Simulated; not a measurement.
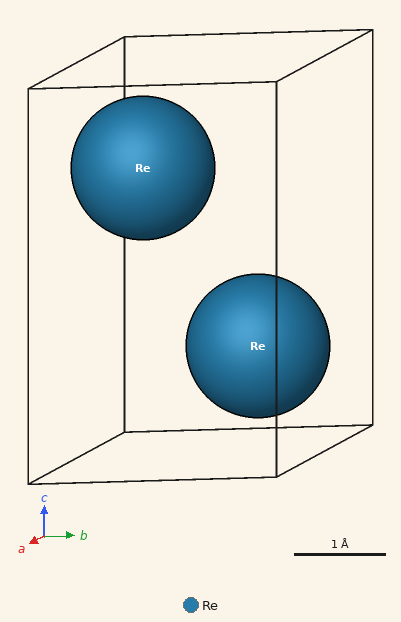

Fig. 1: The input geometry (spheres-only view of the cell of the calculation, seen slightly off an axis). An atom can appear more than once, as a periodic image.

Re (charge +6): geometry relaxation (part 1 of 3)

System: Re (2 atoms in the cell, total charge +6).
Method: DFT, PBE, plane waves, PAW, no spin polarisation.

The structure was built on a prototype by a generator; it need not be a known phase. Some settings of this run were made unusual or wrong on purpose.

What the program printed
```
The last accepted step is kept in [file] (removed where the run ends without a failure and the disk answers)
Engine: dft, aarch64-unknown-linux-gnu
Pseudopotentials: kind: paw
Pseudopotential: Re, paw, valence charge 15, recommended cutoff 420 eV (normal), Re.paw
Functional definition: PBE
  parameter kappa = 0.804
  parameter beta = 0.06672455060314922
  exchange = pbe_x(kappa = kappa, mu = beta*pi^2/3)
  correlation = pbe_c(beta = beta)
Crystal: 2 atoms, lattice volume = 29.910 Å³
Basis set: ecut = 420 eV, 579 PW (Γ), exchange–correlation on 40×40×64 points (8 copies of the dense FFT grid, shifted against one another)
Bands: 16, of which v1, the nominal top of the filled ones, is band 12 counted from 1 (11 counted from 0)
Symmetry: 24 space group operations
Space group: P63/mmc (ITA 194), of the structure as read, at distance tolerance 3.1e-5 Å
k-points: 150 of 2304
Non-local potential: Re, projectors of the file, l = 0: 3, l = 1: 2, l = 2: 2, l = 3: 1
PAW form: soft (Blöchl's): semilocal exchange-correlation on the pseudo side does not see the compensation charge
PAW one-centre angular grid: Re, 590 points (default); XC on 64 Gauss nodes
Initial density: superposition of atomic densities (neutral atoms scaled as one to the charged cell's electrons: chi_scale 0, normalization atom), corrected by the library's trained network
Initial wavefunctions: pseudopotential atomic-orbital guess
Functional: x = pbe(κ = 0.804, μ = 0.2195149727645171), c = pbe(β = 0.06672455060314922)
SCF iter   1: F=—  HF=-21892.200601 eV  |F-HF|=—  |Δ(HF+E_count)|=         —  Δρ=4.06e-1  dr2=4.31e1  ethr=1.77e-3  ⟨swp⟩=5.3  Hψ=12144  notcnv=0
preconditioner: auto → none  [metal: Δε(μ)=0.004 eV  Ē_g=2.262 eV  σ=0.080 eV  W_gap=0.01  n_scr=8 (ndim 8)  ℏωp=19.2 eV  f_vac=0.000  D(μ)=3.66/eV (n_scr^D=42)  sad-step TF]
SCF iter   2: F=—  HF=-21876.782436 eV  |F-HF|=—  |Δ(HF+E_count)|=    1.54e1  Δρ=2.01e-1  dr2=1.15e1  ethr=1.77e-3  ⟨swp⟩=3.0  Hψ=7061  notcnv=0
SCF iter   3: F=—  HF=-21871.548093 eV  |F-HF|=—  |Δ(HF+E_count)|=    5.23e0  Δρ=1.44e-2  dr2=2.47e-2  ethr=1.77e-3  ⟨swp⟩=4.9  Hψ=19756  notcnv=0  defer=32
automatic band count: the SCF goes on with 20 bands, as 16 were too few: the levels above may hold too much charge
SCF iter   4: F=—  HF=-21871.574530 eV  |F-HF|=—  |Δ(HF+E_count)|=   2.64e-2  Δρ=2.31e-3  dr2=1.25e-3  ethr=1.03e-4  ⟨swp⟩=2.0  Hψ=7093  notcnv=0  defer=107
SCF iter   5: F=—  HF=-21871.573984 eV  |F-HF|=—  |Δ(HF+E_count)|=   5.46e-4  Δρ=3.73e-4  dr2=2.80e-5  ethr=5.21e-6  ⟨swp⟩=3.0  Hψ=4777  notcnv=0  defer=107
SCF iter   6: F=—  HF=-21871.573981 eV  |F-HF|=—  |Δ(HF+E_count)|=   2.48e-6  Δρ=6.58e-5  dr2=7.43e-7  ethr=1.17e-7  ⟨swp⟩=3.0  Hψ=4996  notcnv=0  defer=107
SCF iter   7: F=-21871.573981 eV  HF=-21871.573981 eV  |F-HF|=4.34e-9  |Δ(HF+E_count)|=   1.70e-7  Δρ=7.34e-6  dr2=5.56e-9  ethr=4.17e-10  ⟨swp⟩=4.9  Hψ=9193  notcnv=0
SCF 1 converged in 7 iterations: F = -21871.573981 eV  dr2 = 5.56e-9
  greatest PAW one-centre occupation: 1.000 electrons in one spin orbital (limit 2), on the Re atom at site 1 (counted from 0), in its partial waves of l = 0
relax step   1: F+E_penalty+E_count = -21871.57398117 eV  Δ(F+E_penalty+E_count) = +0.000e0 eV  max|allowed force component| = 7.401e-17 eV/Å  Δτ_max = 0.0000 Å  P = +166.779 GPa  Ω = 29.910 Å³  (7 SCF iters, dr2 threshold 1.00e-7 eV, accepted)
Crystal: 2 atoms, lattice volume = 34.244 Å³
Basis set: ecut = 420 eV, 687 PW (Γ), exchange–correlation on 40×40×64 points (8 copies of the dense FFT grid, shifted against one another)
Bands: 20, of which v1, the nominal top of the filled ones, is band 12 counted from 1 (11 counted from 0)
Initial density: handed on by an earlier stage of this run
Initial wavefunctions: those handed on with the density
iter 1 solved again at ethr=6.69e-4 eV; its pass at ethr=3.10e-3 eV (dr2=1.61e-1 eV) is discarded
SCF iter   1: F=—  HF=-21850.687336 eV  |F-HF|=—  |Δ(HF+E_count)|=         —  Δρ=2.27e-2  dr2=1.60e-1  ethr=6.69e-4  ⟨swp⟩=1.0  Hψ=16072  notcnv=0
preconditioner: auto → none  [metal: Δε(μ)=0.004 eV  Ē_g=4.573 eV  σ=0.080 eV  W_gap=0.01  n_scr=8 (ndim 8)  ℏωp=17.9 eV  f_vac=0.000  D(μ)=2.99/eV (n_scr^D=34)]
SCF iter   2: F=—  HF=-21850.628297 eV  |F-HF|=—  |Δ(HF+E_count)|=   5.90e-2  Δρ=8.37e-3  dr2=1.52e-2  ethr=6.67e-4  ⟨swp⟩=2.2  Hψ=4917  notcnv=0
SCF iter   3: F=—  HF=-21850.623206 eV  |F-HF|=—  |Δ(HF+E_count)|=   5.09e-3  Δρ=1.59e-3  dr2=2.64e-4  ethr=6.34e-5  ⟨swp⟩=2.0  Hψ=4563  notcnv=0
SCF iter   4: F=—  HF=-21850.623164 eV  |F-HF|=—  |Δ(HF+E_count)|=   4.21e-5  Δρ=6.54e-5  dr2=5.66e-7  ethr=1.10e-6  ⟨swp⟩=2.2  Hψ=4779  notcnv=0
SCF iter   5: F=—  HF=-21850.623211 eV  |F-HF|=—  |Δ(HF+E_count)|=   4.70e-5  Δρ=1.82e-5  dr2=5.24e-8  ethr=2.36e-9  ⟨swp⟩=2.5  Hψ=4048  notcnv=0
SCF iter   6: F=-21850.623211 eV  HF=-21850.623211 eV  |F-HF|=2.55e-11  |Δ(HF+E_count)|=   2.19e-8  Δρ=1.90e-6  dr2=5.97e-10  ethr=2.18e-10  ⟨swp⟩=2.0  Hψ=9171  notcnv=0
SCF 2 converged in 6 iterations: F = -21850.623211 eV  dr2 = 5.97e-10
relax step   2: F+E_penalty+E_count = -21850.62321082 eV  Δ(F+E_penalty+E_count) = +2.095e1 eV  max|allowed force component| = 4.626e-17 eV/Å  Δτ_max = 0.0000 Å  P = +78.718 GPa  Ω = 34.244 Å³  energy of the carried Pulay correction = -3.799e-3 eV  (6 SCF iters, dr2 threshold 2.00e-7 eV, accepted)
Crystal: 2 atoms, lattice volume = 38.755 Å³
Basis set: ecut = 420 eV, 749 PW (Γ), exchange–correlation on 40×40×64 points (8 copies of the dense FFT grid, shifted against one another)
iter 1 solved again at ethr=5.84e-4 eV; its pass at ethr=3.10e-3 eV (dr2=1.40e-1 eV) is discarded
SCF iter   1: F=—  HF=-21832.729021 eV  |F-HF|=—  |Δ(HF+E_count)|=         —  Δρ=1.91e-2  dr2=1.39e-1  ethr=5.84e-4  ⟨swp⟩=1.0  Hψ=15880  notcnv=0
preconditioner: auto → none  [metal: Δε(μ)=0.003 eV  Ē_g=3.781 eV  σ=0.080 eV  W_gap=0.01  n_scr=8 (ndim 8)  ℏωp=16.9 eV  f_vac=0.000  D(μ)=3.77/eV (n_scr^D=42)]
SCF iter   2: F=—  HF=-21832.678688 eV  |F-HF|=—  |Δ(HF+E_count)|=   5.03e-2  Δρ=6.66e-3  dr2=1.23e-2  ethr=5.81e-4  ⟨swp⟩=2.1  Hψ=4849  notcnv=0
SCF iter   3: F=—  HF=-21832.674876 eV  |F-HF|=—  |Δ(HF+E_count)|=   3.81e-3  Δρ=1.32e-3  dr2=2.33e-4  ethr=5.12e-5  ⟨swp⟩=2.1  Hψ=3700  notcnv=0
SCF iter   4: F=—  HF=-21832.674846 eV  |F-HF|=—  |Δ(HF+E_count)|=   2.96e-5  Δρ=1.10e-4  dr2=3.19e-6  ethr=9.71e-7  ⟨swp⟩=2.0  Hψ=4819  notcnv=0
SCF iter   5: F=—  HF=-21832.674841 eV  |F-HF|=—  |Δ(HF+E_count)|=   4.96e-6  Δρ=2.34e-5  dr2=6.49e-8  ethr=1.33e-8  ⟨swp⟩=2.2  Hψ=4170  notcnv=0
SCF iter   6: F=-21832.674841 eV  HF=-21832.674841 eV  |F-HF|=2.18e-10  |Δ(HF+E_count)|=   5.77e-8  Δρ=2.09e-6  dr2=1.02e-9  ethr=2.70e-10  ⟨swp⟩=1.9  Hψ=8906  notcnv=0
SCF 3 converged in 6 iterations: F = -21832.674841 eV  dr2 = 1.02e-9
relax step   3: F+E_penalty+E_count = -21832.67484109 eV  Δ(F+E_penalty+E_count) = +1.795e1 eV  max|allowed force component| = 3.469e-17 eV/Å  Δτ_max = 0.0000 Å  P = +29.264 GPa  Ω = 38.755 Å³  energy of the carried Pulay correction = -7.250e-3 eV  (6 SCF iters, dr2 threshold 2.00e-7 eV, accepted)
Crystal: 2 atoms, lattice volume = 42.027 Å³
Basis set: ecut = 420 eV, 809 PW (Γ), exchange–correlation on 40×40×64 points (8 copies of the dense FFT grid, shifted against one another)
iter 1 solved again at ethr=2.65e-4 eV; its pass at ethr=3.10e-3 eV (dr2=6.37e-2 eV) is discarded
SCF iter   1: F=—  HF=-21821.605245 eV  |F-HF|=—  |Δ(HF+E_count)|=         —  Δρ=1.21e-2  dr2=6.34e-2  ethr=2.65e-4  ⟨swp⟩=1.0  Hψ=15798  notcnv=0
preconditioner: auto → Kerker (q_TF=auto, 2.485 Å⁻¹)  [metal: Δε(μ)=0.003 eV  Ē_g=3.307 eV  σ=0.080 eV  W_gap=0.01  n_scr=10 (ndim 8)  ℏωp=16.2 eV  f_vac=0.000  D(μ)=4.40/eV (n_scr^D=54)]
SCF iter   2: F=—  HF=-21821.588282 eV  |F-HF|=—  |Δ(HF+E_count)|=   1.70e-2  Δρ=6.69e-3  dr2=2.06e-2  ethr=2.64e-4  ⟨swp⟩=2.0  Hψ=3665  notcnv=0
SCF iter   3: F=—  HF=-21821.581113 eV  |F-HF|=—  |Δ(HF+E_count)|=   7.17e-3  Δρ=9.59e-4  dr2=3.50e-4  ethr=8.60e-5  ⟨swp⟩=2.9  Hψ=5550  notcnv=0
SCF iter   4: F=—  HF=-21821.581232 eV  |F-HF|=—  |Δ(HF+E_count)|=   1.18e-4  Δρ=3.03e-4  dr2=5.61e-5  ethr=1.46e-6  ⟨swp⟩=1.0  Hψ=3000  notcnv=0
SCF iter   5: F=—  HF=-21821.581125 eV  |F-HF|=—  |Δ(HF+E_count)|=   1.07e-4  Δρ=7.80e-5  dr2=2.70e-6  ethr=2.34e-7  ⟨swp⟩=2.4  Hψ=3679  notcnv=0
SCF iter   6: F=—  HF=-21821.581126 eV  |F-HF|=—  |Δ(HF+E_count)|=   1.63e-6  Δρ=2.09e-5  dr2=2.00e-7  ethr=1.12e-8  ⟨swp⟩=2.0  Hψ=3560  notcnv=0
SCF iter   7: F=-21821.581126 eV  HF=-21821.581126 eV  |F-HF|=2.63e-9  |Δ(HF+E_count)|=   3.95e-8  Δρ=3.47e-6  dr2=1.90e-9  ethr=8.33e-10  ⟨swp⟩=4.0  Hψ=7968  notcnv=0
SCF 4 converged in 7 iterations: F = -21821.581126 eV  dr2 = 1.90e-9
  greatest PAW one-centre occupation: 0.999 electrons in one spin orbital (limit 2), on the Re atom at site 1 (counted from 0), in its partial waves of l = 0
relax step   4: F+E_penalty+E_count = -21821.58112635 eV  Δ(F+E_penalty+E_count) = +1.109e1 eV  max|allowed force component| = 3.701e-17 eV/Å  Δτ_max = 0.0000 Å  P = +7.907 GPa  Ω = 42.027 Å³  energy of the carried Pulay correction = -9.487e-3 eV  (7 SCF iters, dr2 threshold 2.00e-7 eV, accepted)
Crystal: 2 atoms, lattice volume = 43.406 Å³
Basis set: ecut = 420 eV, 857 PW (Γ), exchange–correlation on 40×40×64 points (8 copies of the dense FFT grid, shifted against one another)
iter 1 solved again at ethr=6.02e-5 eV; its pass at ethr=3.10e-3 eV (dr2=1.45e-2 eV) is discarded
SCF iter   1: F=—  HF=-21817.312615 eV  |F-HF|=—  |Δ(HF+E_count)|=         —  Δρ=5.74e-3  dr2=1.34e-2  ethr=6.02e-5  ⟨swp⟩=1.0  Hψ=15752  notcnv=0
preconditioner: auto → Kerker (q_TF=auto, 2.472 Å⁻¹)  [metal: Δε(μ)=0.003 eV  Ē_g=3.118 eV  σ=0.080 eV  W_gap=0.01  n_scr=10 (ndim 8)  ℏωp=15.9 eV  f_vac=0.000  D(μ)=4.68/eV (n_scr^D=66)]
SCF iter   2: F=—  HF=-21817.309001 eV  |F-HF|=—  |Δ(HF+E_count)|=   3.61e-3  Δρ=2.83e-3  dr2=3.76e-3  ethr=5.60e-5  ⟨swp⟩=1.0  Hψ=3006  notcnv=0
SCF iter   3: F=—  HF=-21817.307754 eV  |F-HF|=—  |Δ(HF+E_count)|=   1.25e-3  Δρ=4.59e-4  dr2=1.03e-4  ethr=1.57e-5  ⟨swp⟩=2.4  Hψ=4072  notcnv=0
SCF iter   4: F=—  HF=-21817.307587 eV  |F-HF|=—  |Δ(HF+E_count)|=   1.66e-4  Δρ=1.55e-4  dr2=1.42e-5  ethr=4.31e-7  ⟨swp⟩=1.0  Hψ=3004  notcnv=0
SCF iter   5: F=—  HF=-21817.307592 eV  |F-HF|=—  |Δ(HF+E_count)|=   4.75e-6  Δρ=3.70e-5  dr2=6.76e-7  ethr=5.93e-8  ⟨swp⟩=2.1  Hψ=3560  notcnv=0
SCF iter   6: F=-21817.307593 eV  HF=-21817.307593 eV  |F-HF|=1.65e-8  |Δ(HF+E_count)|=   4.77e-7  Δρ=8.26e-6  dr2=2.93e-8  ethr=8.33e-10  ⟨swp⟩=4.0  Hψ=8111  notcnv=0
SCF 5 converged in 6 iterations: F = -21817.307593 eV  dr2 = 2.93e-8
relax step   5: F+E_penalty+E_count = -21817.30759256 eV  Δ(F+E_penalty+E_count) = +4.274e0 eV  max|allowed force component| = 3.469e-17 eV/Å  Δτ_max = 0.0000 Å  P = +1.139 GPa  Ω = 43.406 Å³  energy of the carried Pulay correction = -1.037e-2 eV  (6 SCF iters, dr2 threshold 2.00e-7 eV, accepted)
Crystal: 2 atoms, lattice volume = 43.551 Å³
Basis set: ecut = 420 eV, 869 PW (Γ), exchange–correlation on 40×40×64 points (8 copies of the dense FFT grid, shifted against one another)
iter 1 solved again at ethr=2.90e-5 eV; its pass at ethr=3.10e-3 eV (dr2=6.97e-3 eV) is discarded
SCF iter   1: F=—  HF=-21816.876452 eV  |F-HF|=—  |Δ(HF+E_count)|=         —  Δρ=4.61e-3  dr2=6.82e-3  ethr=2.90e-5  ⟨swp⟩=1.2  Hψ=14812  notcnv=0
preconditioner: auto → Kerker (q_TF=auto, 2.470 Å⁻¹)  [metal: Δε(μ)=0.007 eV  Ē_g=3.092 eV  σ=0.080 eV  W_gap=0.02  n_scr=10 (ndim 8)  ℏωp=15.9 eV  f_vac=0.000  D(μ)=4.67/eV (n_scr^D=66)]
SCF iter   2: F=—  HF=-21816.874625 eV  |F-HF|=—  |Δ(HF+E_count)|=   1.83e-3  Δρ=1.67e-3  dr2=1.09e-3  ethr=2.84e-5  ⟨swp⟩=1.0  Hψ=3000  notcnv=0
SCF iter   3: F=—  HF=-21816.874337 eV  |F-HF|=—  |Δ(HF+E_count)|=   2.89e-4  Δρ=3.74e-4  dr2=5.04e-5  ethr=4.55e-6  ⟨swp⟩=1.1  Hψ=3018  notcnv=0
SCF iter   4: F=—  HF=-21816.874136 eV  |F-HF|=—  |Δ(HF+E_count)|=   2.01e-4  Δρ=6.84e-5  dr2=1.71e-6  ethr=2.10e-7  ⟨swp⟩=1.1  Hψ=3046  notcnv=0
iter 5 did not close the SCF: its close was put off for the readings that it lacked (scf_convergence_deferred on its scf_iter line)
SCF iter   5: F=-21816.874137 eV  HF=-21816.874137 eV  |F-HF|=2.63e-8  |Δ(HF+E_count)|=   1.26e-6  Δρ=1.06e-5  dr2=3.59e-8  ethr=7.13e-9  ⟨swp⟩=2.0  Hψ=3607  notcnv=0
SCF iter   6: F=-21816.874137 eV  HF=-21816.874137 eV  |F-HF|=1.01e-9  |Δ(HF+E_count)|=   3.04e-8  Δρ=2.69e-6  dr2=3.66e-9  ethr=1.50e-10  ⟨swp⟩=2.0  Hψ=8689  notcnv=0
SCF 6 converged in 6 iterations: F = -21816.874137 eV  dr2 = 3.66e-9
relax step   6: F+E_penalty+E_count = -21816.87413688 eV  Δ(F+E_penalty+E_count) = +4.335e-1 eV  max|allowed force component| = 3.354e-17 eV/Å  Δτ_max = 0.0000 Å  P = +0.443 GPa  Ω = 43.551 Å³  energy of the carried Pulay correction = -1.047e-2 eV  (6 SCF iters, dr2 threshold 2.00e-7 eV, accepted)
Crystal: 2 atoms, lattice volume = 43.660 Å³
Basis set: ecut = 420 eV, 845 PW (Γ), exchange–correlation on 40×40×64 points (8 copies of the dense FFT grid, shifted against one another)
iter 1 solved again at ethr=6.16e-5 eV; its pass at ethr=3.10e-3 eV (dr2=1.48e-2 eV) is discarded
SCF iter   1: F=—  HF=-21816.555077 eV  |F-HF|=—  |Δ(HF+E_count)|=         —  Δρ=6.53e-3  dr2=1.39e-2  ethr=6.16e-5  ⟨swp⟩=1.0  Hψ=15557  notcnv=0
preconditioner: auto → Kerker (q_TF=auto, 2.469 Å⁻¹)  [metal: Δε(μ)=0.006 eV  Ē_g=3.089 eV  σ=0.080 eV  W_gap=0.02  n_scr=10 (ndim 8)  ℏωp=15.9 eV  f_vac=0.000  D(μ)=4.62/eV (n_scr^D=66)]
SCF iter   2: F=—  HF=-21816.551362 eV  |F-HF|=—  |Δ(HF+E_count)|=   3.72e-3  Δρ=2.30e-3  dr2=2.16e-3  ethr=5.78e-5  ⟨swp⟩=1.0  Hψ=3000  notcnv=0
SCF iter   3: F=—  HF=-21816.550775 eV  |F-HF|=—  |Δ(HF+E_count)|=   5.88e-4  Δρ=5.04e-4  dr2=9.94e-5  ethr=8.98e-6  ⟨swp⟩=1.1  Hψ=3011  notcnv=0
SCF iter   4: F=—  HF=-21816.550543 eV  |F-HF|=—  |Δ(HF+E_count)|=   2.32e-4  Δρ=9.81e-5  dr2=2.98e-6  ethr=4.14e-7  ⟨swp⟩=1.0  Hψ=3002  notcnv=0
iter 5 did not close the SCF: its close was put off for the readings that it lacked (scf_convergence_deferred on its scf_iter line)
SCF iter   5: F=-21816.550545 eV  HF=-21816.550545 eV  |F-HF|=4.89e-8  |Δ(HF+E_count)|=   2.30e-6  Δρ=1.33e-5  dr2=4.93e-8  ethr=1.24e-8  ⟨swp⟩=2.0  Hψ=3599  notcnv=0
SCF iter   6: F=-21816.550545 eV  HF=-21816.550545 eV  |F-HF|=1.48e-9  |Δ(HF+E_count)|=   5.46e-8  Δρ=3.06e-6  dr2=3.98e-9  ethr=2.05e-10  ⟨swp⟩=2.0  Hψ=8932  notcnv=0
SCF 7 converged in 6 iterations: F = -21816.550545 eV  dr2 = 3.98e-9
relax step   7: F+E_penalty+E_count = -21816.55054495 eV  Δ(F+E_penalty+E_count) = +3.236e-1 eV  max|allowed force component| = 8.674e-18 eV/Å  Δτ_max = 0.0000 Å  P = -0.078 GPa  Ω = 43.660 Å³  energy of the carried Pulay correction = -1.054e-2 eV  (6 SCF iters, dr2 threshold 2.00e-7 eV, accepted)
Crystal: 2 atoms, lattice volume = 43.643 Å³
iter 1 solved again at ethr=2.84e-7 eV; its pass at ethr=3.10e-3 eV (dr2=6.82e-5 eV) is discarded
SCF iter   1: F=—  HF=-21816.602643 eV  |F-HF|=—  |Δ(HF+E_count)|=         —  Δρ=5.25e-4  dr2=8.96e-5  ethr=2.84e-7  ⟨swp⟩=2.2  Hψ=14134  notcnv=0
preconditioner: auto → Kerker (q_TF=auto, 2.469 Å⁻¹)  [metal: Δε(μ)=0.002 eV  Ē_g=3.088 eV  σ=0.080 eV  W_gap=0.01  n_scr=10 (ndim 8)  ℏωp=15.9 eV  f_vac=0.000  D(μ)=4.59/eV (n_scr^D=66)]
SCF iter   2: F=—  HF=-21816.602391 eV  |F-HF|=—  |Δ(HF+E_count)|=   2.52e-4  Δρ=1.83e-4  dr2=1.37e-5  ethr=2.84e-7  ⟨swp⟩=1.1  Hψ=3008  notcnv=0
SCF iter   3: F=—  HF=-21816.602386 eV  |F-HF|=—  |Δ(HF+E_count)|=   4.15e-6  Δρ=3.94e-5  dr2=7.13e-7  ethr=5.72e-8  ⟨swp⟩=1.1  Hψ=3008  notcnv=0
iter 4 did not close the SCF: its close was put off for the readings that it lacked (scf_convergence_deferred on its scf_iter line)
SCF iter   4: F=-21816.602386 eV  HF=-21816.602386 eV  |F-HF|=6.94e-9  |Δ(HF+E_count)|=   4.65e-8  Δρ=1.13e-5  dr2=2.89e-8  ethr=2.97e-9  ⟨swp⟩=1.1  Hψ=3008  notcnv=0
iter 5 did not close the SCF: its close was put off for the readings that it lacked (scf_convergence_deferred on its scf_iter line)
SCF iter   5: F=-21816.602386 eV  HF=-21816.602386 eV  |F-HF|=7.71e-10  |Δ(HF+E_count)|=   8.95e-9  Δρ=2.59e-6  dr2=2.04e-9  ethr=1.20e-10  ⟨swp⟩=2.4  Hψ=4176  notcnv=0
SCF iter   6: F=-21816.602386 eV  HF=-21816.602386 eV  |F-HF|=3.64e-12  |Δ(HF+E_count)|=  2.76e-10  Δρ=3.71e-7  dr2=6.16e-11  ethr=8.50e-12  ⟨swp⟩=1.7  Hψ=7831  notcnv=0
SCF 8 converged in 6 iterations: F = -21816.602386 eV  dr2 = 6.16e-11
relax step   8: F+E_penalty+E_count = -21816.60238639 eV  Δ(F+E_penalty+E_count) = -5.184e-2 eV  max|allowed force component| = 1.214e-17 eV/Å  Δτ_max = 0.0000 Å  P = +0.000 GPa  Ω = 43.643 Å³  energy of the carried Pulay correction = -1.053e-2 eV  (6 SCF iters, dr2 threshold 8.89e-8 eV, accepted)
Basis set: ecut = 420 eV, 845 PW (Γ), exchange–correlation on 48×48×72 points (8 copies of the dense FFT grid, shifted against one another)
Initial wavefunctions: pseudopotential atomic-orbital guess (no wavefunctions were taken with the density)
iter 1 solved again at ethr=9.27e-7 eV; its pass at ethr=3.10e-3 eV (dr2=2.22e-4 eV) is discarded
SCF iter   1: F=—  HF=-21816.648186 eV  |F-HF|=—  |Δ(HF+E_count)|=         —  Δρ=1.77e-3  dr2=2.59e-4  ethr=9.27e-7  ⟨swp⟩=3.0  Hψ=19291  notcnv=0
preconditioner: auto → Kerker (q_TF=auto, 2.469 Å⁻¹)  [metal: Δε(μ)=0.003 eV  Ē_g=3.085 eV  σ=0.080 eV  W_gap=0.01  n_scr=10 (ndim 8)  ℏωp=15.9 eV  f_vac=0.000  D(μ)=4.59/eV (n_scr^D=66)]
SCF iter   2: F=—  HF=-21816.648303 eV  |F-HF|=—  |Δ(HF+E_count)|=   1.18e-4  Δρ=9.07e-4  dr2=6.38e-5  ethr=9.27e-7  ⟨swp⟩=2.0  Hψ=4493  notcnv=0
SCF iter   3: F=—  HF=-21816.648391 eV  |F-HF|=—  |Δ(HF+E_count)|=   8.82e-5  Δρ=5.39e-5  dr2=4.65e-7  ethr=2.66e-7  ⟨swp⟩=2.2  Hψ=4566  notcnv=0
SCF iter   4: F=—  HF=-21816.648390 eV  |F-HF|=—  |Δ(HF+E_count)|=   1.70e-6  Δρ=9.82e-6  dr2=3.68e-8  ethr=1.94e-9  ⟨swp⟩=2.0  Hψ=4550  notcnv=0
SCF iter   5: F=—  HF=-21816.648390 eV  |F-HF|=—  |Δ(HF+E_count)|=   3.41e-9  Δρ=2.52e-6  dr2=2.41e-9  ethr=1.53e-10  ⟨swp⟩=2.0  Hψ=3622  notcnv=0
SCF iter   6: F=—  HF=-21816.648390 eV  |F-HF|=—  |Δ(HF+E_count)|=  9.35e-10  Δρ=4.49e-7  dr2=6.19e-11  ethr=1.00e-11  ⟨swp⟩=2.5  Hψ=3709  notcnv=0
SCF iter   7: F=-21816.648390 eV  HF=-21816.648390 eV  |F-HF|=7.28e-12  |Δ(HF+E_count)|=  7.64e-11  Δρ=9.81e-8  dr2=2.30e-12  ethr=1.00e-12  ⟨swp⟩=5.0  Hψ=10208  notcnv=0
SCF 9 converged in 7 iterations: F = -21816.648390 eV  dr2 = 2.30e-12
```

The run behind this (2 atoms in its input) took 70 s of wall time on one thread of Arm Neoverse V1, with a peak memory of 0.41 GiB. Command: `dft run input.yaml --threads 1 --pin off --max-ram 2048MiB --backend cpu --events-out ev --progress --plain --runs-dir out`. The host was shared with other jobs. The program was a development build.
